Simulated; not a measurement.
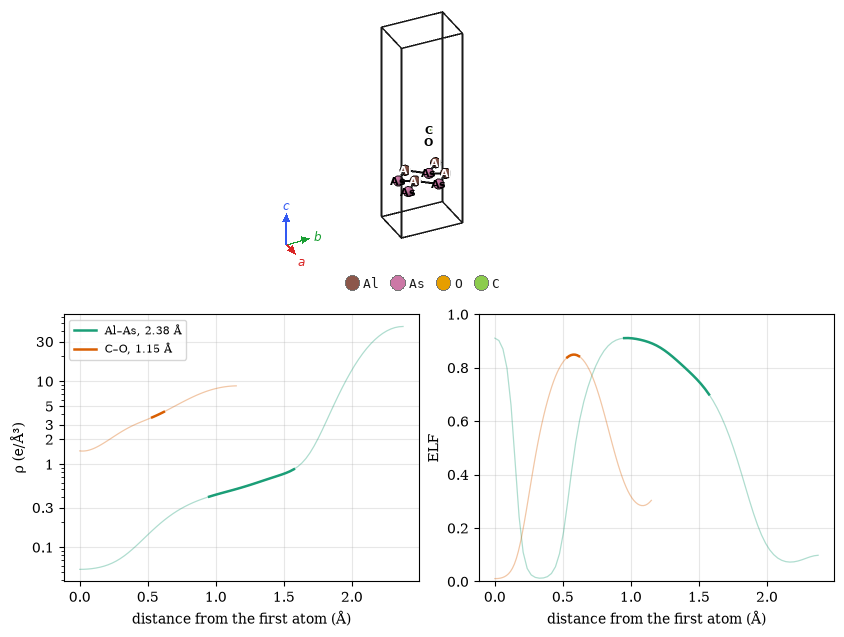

The picture shows: Al4As4CO (slab). Valence charge density (pseudo) and electron localisation function along straight lines between neighbouring atoms. Thin, pale parts lie inside the atomic spheres. The structure is drawn too.

A point of a scan over the structure, not its minimum; not relaxed (largest force 2.0 eV/Å); PAW files of the earlier set (soft_1).

Theory: DFT PBE+D3(BJ), scalar-relativistic, plane waves, PAW.

Core electrons are frozen (PAW), and the valence fields are smoothed inside the atomic spheres.

Question: What kind of bonding do the profiles show?

Answer: Al–As (2.38 Å): ρ is about 0.52 e/Å³ halfway; the ELF peaks at about 0.90 between the atoms (localised, covalent bonding).
C–O (1.15 Å): ρ is about 3.9 e/Å³ halfway; the ELF peaks at about 0.85 between the atoms (inside overlapping PAW spheres, so only a guide): a short, multiple covalent bond.

The PBE+D3(BJ) single point behind this (10 atoms in its input) took 61 s (wall time) on one thread of Arm Neoverse V1, with a peak memory of 0.97 GiB. The host was shared with other jobs. The program was a development build.
